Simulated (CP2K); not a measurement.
# A workflow on CH4ClFSi (SMILES FC([SiH3])Cl)

Wanted: a structure relaxation (PDG), then vibrational wavenumbers, then a saddle-point search of CH4ClFSi. 

Program for the calculation: CP2K 2026.2.

4 further runs of the same task are left out: 3 that didn't finish, 1 set aside as unsound or not needed.

## 1. The system as given

CH4ClFSi: 8 atoms, total charge 0, spin state singlet. As SMILES, `FC([SiH3])Cl`. All atoms were displaced at random from a relaxed shape. The run starts from this shape.

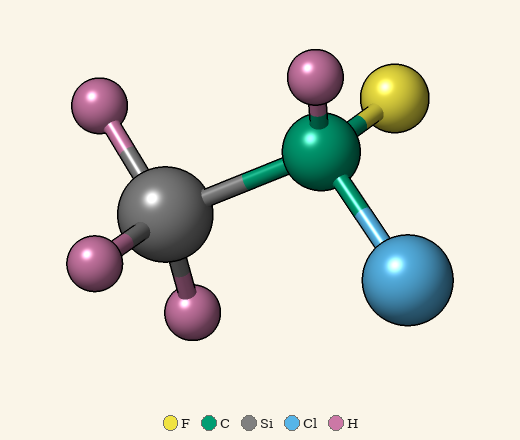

Viewed from a chosen angle; fluorine yellow, carbon teal, silicon grey, chlorine blue, hydrogen pink.

## 2. A structure relaxation at PDG (run 1)

The input, run.inp:

```
&GLOBAL
  PROJECT run
  RUN_TYPE GEO_OPT
  PRINT_LEVEL LOW
&END GLOBAL

&FORCE_EVAL
  METHOD QS
  &DFT
    &QS
      METHOD PDG
      EPS_DEFAULT 1.0E-10
      &SE
        &COULOMB
          CUTOFF [angstrom] 50
          RC_RANGE [angstrom] 0
        &END COULOMB
        &EXCHANGE
          CUTOFF [angstrom] 50
          RC_RANGE [angstrom] 0
        &END EXCHANGE
      &END SE
    &END QS
    &POISSON
      PERIODIC NONE
      POISSON_SOLVER ANALYTIC
    &END POISSON
    &SCF
      SCF_GUESS ATOMIC
      EPS_SCF 1.0E-07
      MAX_SCF 100
      ADDED_MOS 2
      &DIAGONALIZATION
        ALGORITHM STANDARD
      &END DIAGONALIZATION
      &MIXING
        METHOD DIRECT_P_MIXING
        ALPHA 0.4
      &END MIXING
    &END SCF
    &PRINT
      &MOMENTS
        PERIODIC F
        REFERENCE COM
        MAX_MOMENT 1
      &END MOMENTS
      &MULLIKEN OFF
      &END MULLIKEN
      &HIRSHFELD OFF
      &END HIRSHFELD
    &END PRINT
  &END DFT
  &SUBSYS
    &CELL
      ABC 15.2 15.1 15.8
      PERIODIC NONE
    &END CELL
    &COORD
      SCALED T
      F    0.39437168   0.58285656   0.50904320
      C    0.46593240   0.54515238   0.46974972
      Si   0.52806786   0.46933331   0.54565573
      Cl   0.42878615   0.48203483   0.38002801
      H    0.49993385   0.60116053   0.44656649
      H    0.55467431   0.52379205   0.61997199
      H    0.60562832   0.43708179   0.49447503
      H    0.47190095   0.39883947   0.56979294
    &END COORD
  &END SUBSYS
&END FORCE_EVAL

&MOTION
  &GEO_OPT
    OPTIMIZER BFGS
    MAX_ITER 100
    MAX_FORCE 1.0E-04
    RMS_FORCE 6.7E-05
  &END GEO_OPT
  &PRINT
    &TRAJECTORY
      &EACH
        GEO_OPT 1
      &END EACH
    &END TRAJECTORY
    &FORCES ON
      &EACH
        GEO_OPT 1
      &END EACH
    &END FORCES
    &RESTART OFF
    &END RESTART
    &RESTART_HISTORY OFF
    &END RESTART_HISTORY
  &END PRINT
&END MOTION
```

Launch:

```bash
$ OMP_NUM_THREADS=1 cp2k.psmp -i run.inp -o run.out
```

What it wrote:

```text
CP2K| version string:                                       CP2K version 2026.2
 CP2K| Input file name                                                   run.inp

 GLOBAL| Basis set file name                                           BASIS_SET
 GLOBAL| Potential file name                                           POTENTIAL
 GLOBAL| Coordinate file name                                      __STD_INPUT__
 GLOBAL| Method name                                                        CP2K
 GLOBAL| Project name                                                        run
 GLOBAL| Run type                                                        GEO_OPT
 GLOBAL| FFT library                                                       FFTW3
 GLOBAL| Diagonalization library                                       ScaLAPACK
 GLOBAL| Global print level                                                  LOW
 GLOBAL| Total number of message passing processes                             1
 GLOBAL| Number of threads for this process                                    1
 GLOBAL| CPU model name                                                  UNKNOWN

 GENERATE|  Preliminary Number of Bonds generated:                             0
 GENERATE|  Achieved consistency in connectivity generation.

                                   2008 - 2015

 SEMIEMPIRICAL|                             Coulomb Integral cutoff/taper values
 SEMIEMPIRICAL| Cutoff [a.u.]                                             94.486
 SEMIEMPIRICAL| Taper  [a.u.]                                             94.486
 SEMIEMPIRICAL| Range  [a.u.]                                              0.000

 SEMIEMPIRICAL|                            Exchange Integral cutoff/taper values
 SEMIEMPIRICAL| Cutoff [a.u.]                                             94.486
 SEMIEMPIRICAL| Taper  [a.u.]                                             94.486
 SEMIEMPIRICAL| Range  [a.u.]                                              0.000

 TOTAL NUMBERS AND MAXIMUM NUMBERS

  Total number of            - Atomic kinds:                                   5
                             - Atoms:                                          8
                             - Shell sets:                                    12
                             - Shells:                                        12
                             - Primitive Cartesian functions:                 72
                             - Cartesian basis functions:                     20
                             - Spherical basis functions:                     20

  Maximum angular momentum of the orbital basis functions:                     1

 SCF PARAMETERS         Density guess:                                    ATOMIC
                        --------------------------------------------------------
                        max_scf:                                             100
                        max_scf_history:                                       0
                        max_diis:                                              4
                        --------------------------------------------------------
                        eps_scf:                                        1.00E-07
                        eps_scf_history:                                0.00E+00
                        eps_diis:                                       1.00E-01
                        eps_eigval:                                     1.00E-05
                        --------------------------------------------------------
                        level_shift [a.u.]:                             0.000000
                        added MOs                                         2    0
                        --------------------------------------------------------
                        Mixing method:                           DIRECT_P_MIXING
                        --------------------------------------------------------
                        No outer SCF

 BFGS| Use rational function optimization for step estimation:                NO
 BFGS| Use model Hessian for initial guess:                                  YES
 BFGS| Restart Hessian:                                                       NO
 BFGS| Trust radius:                                                       0.472

 *******************************************************************************
 ***                     STARTING GEOMETRY OPTIMIZATION                      ***
 ***                                   BFGS                                  ***
 *******************************************************************************

 Extrapolation method: initial_guess

 Number of electrons:                                                         26
 Number of occupied orbitals:                                                 13
 Number of molecular orbitals:                                                15

 Number of orbital functions:                                                 20
 Number of independent orbital functions:                                     20

 SCF WAVEFUNCTION OPTIMIZATION

[... 24 lines left out ...]
  *** SCF run converged in    21 steps ***
[... 12 lines left out ...]
 SE_DIPOLE| Moment [a.u.]          -0.80679458       0.04319092      -0.46257051
[... 28 lines left out ...]
  Step     Update method      Time    Convergence         Total energy    Change
[... 27 lines left out ...]
 SE_DIPOLE| Dipole type                                             non-periodic
[... 9 lines left out ...]
 OPT| Total energy [hartree]                                      -36.8915821021
[... 14 lines left out ...]
 OPT| RMS step size is converged                                              NO
[... 7 lines left out ...]
 OPT| RMS gradient is converged                                               NO
[... 47 lines left out ...]
  Heat of formation [kcal/mol]:                                 5.36365870995578
[... 4 lines left out ...]
 SE_DIPOLE| Derivative [a.u.]       0.00000000       0.00000000       0.00000000
[... 20 lines left out ...]
 OPT| Convergence limit for RMS step size                           0.0015000000
[... 7 lines left out ...]
 OPT| Convergence limit for RMS gradient                            0.0000670000
[... 44 lines left out ...]
  Total energy [eV]:                                        -1003.91626676551903
[... 6 lines left out ...]
 SE_DIPOLE| Moment [Debye]         -2.15854839       0.07558497      -0.94341307
[... 18 lines left out ...]
 OPT| Maximum step size is converged                                          NO
[... 7 lines left out ...]
 OPT| Maximum gradient is converged                                           NO
[... 41 lines left out ...]
  *** SCF run converged in    16 steps ***
[... 12 lines left out ...]
 SE_DIPOLE| Moment [a.u.]          -0.84245942       0.03333076      -0.36389376
[... 18 lines left out ...]
 OPT| Convergence limit for maximum step size                       0.0030000000
[... 7 lines left out ...]
 OPT| Convergence limit for maximum gradient                        0.0001000000
[... 23 lines left out ...]
  Step     Update method      Time    Convergence         Total energy    Change
[... 27 lines left out ...]
 SE_DIPOLE| Dipole type                                             non-periodic
[... 9 lines left out ...]
 OPT| Total energy [hartree]                                      -36.8932952819
[... 14 lines left out ...]
 OPT| RMS step size is converged                                              NO
[... 7 lines left out ...]
 OPT| RMS gradient is converged                                               NO
[... 45 lines left out ...]
  Heat of formation [kcal/mol]:                                 5.26945348985915
[... 4 lines left out ...]
 SE_DIPOLE| Derivative [a.u.]       0.00000000       0.00000000       0.00000000
[... 20 lines left out ...]
 OPT| Convergence limit for RMS step size                           0.0015000000
[... 7 lines left out ...]
 OPT| Convergence limit for RMS gradient                            0.0000670000
[... 43 lines left out ...]
  Total energy [eV]:                                        -1003.91781901806928
[... 6 lines left out ...]
 SE_DIPOLE| Moment [Debye]         -2.13443879       0.09023435      -0.91743777
[... 18 lines left out ...]
 OPT| Maximum step size is converged                                          NO
[... 7 lines left out ...]
 OPT| Maximum gradient is converged                                           NO
[... 38 lines left out ...]
  *** SCF run converged in    13 steps ***
[... 12 lines left out ...]
 SE_DIPOLE| Moment [a.u.]          -0.83941886       0.03482221      -0.36178307
[... 18 lines left out ...]
 OPT| Convergence limit for maximum step size                       0.0030000000
[... 7 lines left out ...]
 OPT| Convergence limit for maximum gradient                        0.0001000000
[... 23 lines left out ...]
  Step     Update method      Time    Convergence         Total energy    Change
[... 22 lines left out ...]
 SE_DIPOLE| Dipole type                                             non-periodic
[... 9 lines left out ...]
 OPT| Total energy [hartree]                                      -36.8933042624
[... 14 lines left out ...]
 OPT| RMS step size is converged                                             YES
[... 7 lines left out ...]
 OPT| RMS gradient is converged                                              YES
[... 40 lines left out ...]
  Heat of formation [kcal/mol]:                                 5.26695452669153
[... 1 line left out ...]
 SE_DIPOLE| Dipole type                                             non-periodic
 SE_DIPOLE| Moment [a.u.]          -0.83900389       0.03368996      -0.36307376
 SE_DIPOLE| Moment [Debye]         -2.13253496       0.08563133      -0.92284135
 SE_DIPOLE| Derivative [a.u.]       0.00000000       0.00000000       0.00000000

 ENERGY| Total FORCE_EVAL ( QS ) energy [hartree]            -36.893304408342651

 OPT| **************************************************************************
 OPT| Step number                                                             10
 OPT| Optimization method                                                   BFGS
 OPT| Total energy [hartree]                                      -36.8933044083
 OPT| Effective energy change [hartree]                            -0.0000001459
 OPT| Predicted energy change [hartree]                            -0.0000001151
 OPT| Scaling factor                                                0.0000000000
 OPT| Step size                                                     0.0008714253
 OPT| Trust radius                                                  0.4724315332
 OPT| Decrease in energy                                                     YES
 OPT| Used time [s]                                                        0.021
 OPT|
 OPT| Maximum step size                                             0.0008714253
 OPT| Convergence limit for maximum step size                       0.0030000000
 OPT| Maximum step size is converged                                         YES
 OPT|
 OPT| RMS step size                                                 0.0003722732
 OPT| Convergence limit for RMS step size                           0.0015000000
 OPT| RMS step size is converged                                             YES
 OPT|
 OPT| Maximum gradient                                              0.0000420249
 OPT| Convergence limit for maximum gradient                        0.0001000000
 OPT| Maximum gradient is converged                                          YES
 OPT|
 OPT| RMS gradient                                                  0.0000196559
 OPT| Convergence limit for RMS gradient                            0.0000670000
 OPT| RMS gradient is converged                                              YES
 OPT| **************************************************************************
 OPT| Estimated peak process memory after this step [MiB]                    139

 *******************************************************************************
 ***                    GEOMETRY OPTIMIZATION COMPLETED                      ***
 *******************************************************************************

 write_final_structure: Optimization converged, writing XYZ file gladly:
  run-FINAL-1_10.xyz

 write_final_structure: Optimization converged, writing CIF file gladly:
  run-FINAL-1_10.cif

 write_final_structure: Done!

                    Reevaluating energy at the minimum

 Extrapolation method: ASPC

 Number of electrons:                                                         26
 Number of occupied orbitals:                                                 13
 Number of molecular orbitals:                                                15

 Number of orbital functions:                                                 20
 Number of independent orbital functions:                                     20

 SCF WAVEFUNCTION OPTIMIZATION

  Step     Update method      Time    Convergence         Total energy    Change
  ------------------------------------------------------------------------------
     1 P_Mix/Diag. 0.40E+00    0.0     0.00003368       -36.8933043992 -3.69E+01
     2 P_Mix/Diag. 0.40E+00    0.0     0.00002584       -36.8933044018 -2.61E-09
     3 DIIS/Diag.  0.38E-05    0.0     0.00003378       -36.8933044038 -1.99E-09
     4 DIIS/Diag.  0.14E-05    0.0     0.00000197       -36.8933044083 -4.50E-09
     5 DIIS/Diag.  0.11E-05    0.0     0.00000568       -36.8933044083 -1.75E-11
     6 DIIS/Diag.  0.18E-05    0.0     0.00000691       -36.8933044083  1.02E-11
     7 DIIS/Diag.  0.16E-05    0.0     0.00000341       -36.8933044083  6.47E-13
     8 DIIS/Diag.  0.11E-06    0.0     0.00000027       -36.8933044083 -2.59E-11
     9 DIIS/Diag.  0.62E-07    0.0     0.00000021       -36.8933044083 -8.53E-14
    10 DIIS/Diag.  0.93E-07    0.0     0.00000024       -36.8933044083  3.55E-14
    11 DIIS/Diag.  0.54E-07    0.0     0.00000003       -36.8933044083 -6.39E-14

  *** SCF run converged in    11 steps ***

  Core-core repulsion energy [eV]:                           1460.65099560015278
  Core Hamiltonian energy [eV]:                             -1600.52663907899046
  Two-electron integral energy [eV]:                        -1728.08444902671522
  Electronic energy [eV]:                                   -2464.56886359234841

  Total energy [eV]:                                        -1003.91786799219528

  Atomic reference energy [eV]:                              1004.14626473921680
  Heat of formation [kcal/mol]:                                 5.26695452663802

 SE_DIPOLE| Dipole type                                             non-periodic
 SE_DIPOLE| Moment [a.u.]          -0.83900414       0.03368995      -0.36307397
 SE_DIPOLE| Moment [Debye]         -2.13253562       0.08563129      -0.92284190
 SE_DIPOLE| Derivative [a.u.]       0.00000000       0.00000000       0.00000000

 ENERGY| Total FORCE_EVAL ( QS ) energy [hartree]            -36.893304408342757

 MEMORY| Estimated peak process memory [MiB]                                 139

 -------------------------------------------------------------------------------
 -                                                                             -
 -                                T I M I N G                                  -
 -                                                                             -
 -------------------------------------------------------------------------------
 SUBROUTINE                       CALLS  ASD         SELF TIME        TOTAL TIME
                                MAXIMUM       AVERAGE  MAXIMUM  AVERAGE  MAXIMUM
 CP2K                                 1  1.0    0.003    0.003    0.340    0.340
 cp_geo_opt                           1  2.0    0.000    0.000    0.331    0.331
 geoopt_bfgs                          1  3.0    0.003    0.003    0.331    0.331
 cp_eval_at                          12  4.0    0.002    0.002    0.320    0.320
 qs_energies                         12  5.9    0.001    0.001    0.297    0.297
 qs_forces                           11  5.0    0.001    0.001    0.297    0.297
 scf_env_do_scf                      12  6.9    0.000    0.000    0.268    0.268
 scf_env_do_scf_inner_loop          163  7.9    0.009    0.009    0.268    0.268
 qs_scf_new_mos                     163  8.9    0.001    0.001    0.185    0.185
 calculate_dm_sparse                174  9.9    0.001    0.001    0.127    0.127
 cp_dbcsr_plus_fm_fm_t              174 10.9    0.002    0.002    0.126    0.126
 dbcsr_multiply_generic             174 11.9    0.006    0.006    0.095    0.095
 rebuild_ks_matrix                  174  9.7    0.000    0.000    0.064    0.064
 build_se_fock_matrix               174 10.7    0.002    0.002    0.064    0.064
 qs_ks_update_qs_env                163  8.9    0.001    0.001    0.059    0.059
 -------------------------------------------------------------------------------

 -------------------------------------------------------------------------------
```

Run time: 0.7 s. Hardware: 1 thread of Arm Neoverse N1, shared host; peak memory 0.14 GiB.

The path in brief:

| step | energy from the first frame kept (eV) | largest force (eV/Å) |
| --- | --- | --- |
| 1 | 0.0000 | 0.8018 |
| 2 | -0.0427 | 0.2910 |
| 3 | -0.0453 | 0.1567 |
| 4 | -0.0464 | 0.0437 |
| 5 | -0.0466 | 0.0351 |
| 6 | -0.0468 | 0.0304 |
| 7 | -0.0468 | 0.0261 |
| 8 | -0.0468 | 0.0172 |
| 9 | -0.0469 | 0.0076 |
| 10 | -0.0469 | 0.0028 |
| 11 | -0.0469 | 0.0028 |

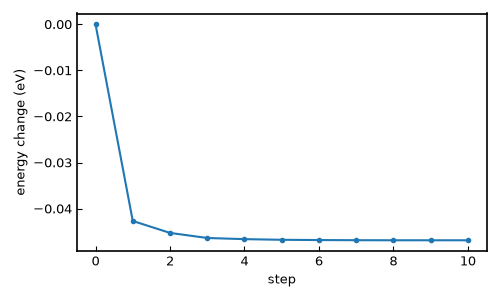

Energy along the run.

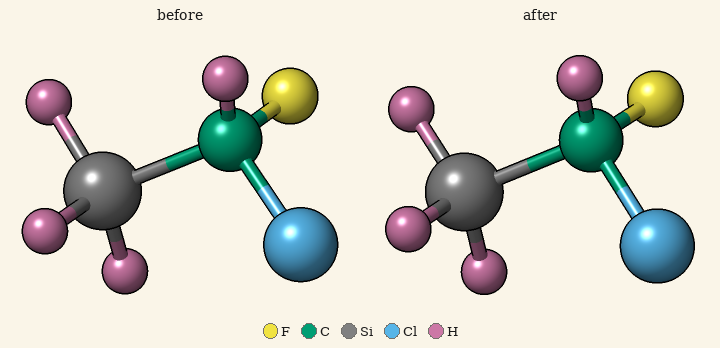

Before and after, at one scale.

After the run. Bond lengths: F1–C2 1.403 Å, C2–Si3 1.886 Å, C2–Cl4 1.764 Å, C2–H5 1.118 Å, Si3–H6 1.407 Å, Si3–H7 1.407 Å, Si3–H8 1.406 Å. Some angles: F1–C2–Si3 113.2°, F1–C2–Cl4 107.5°, Si3–C2–Cl4 106.9°, F1–C2–H5 107.3°, Si3–C2–H5 112.5°, Cl4–C2–H5 109.4°, C2–Si3–H6 107.8°, C2–Si3–H7 106.6°, C2–Si3–H8 109.5°, H6–Si3–H7 110.7°.

[end of part 1 of 3]
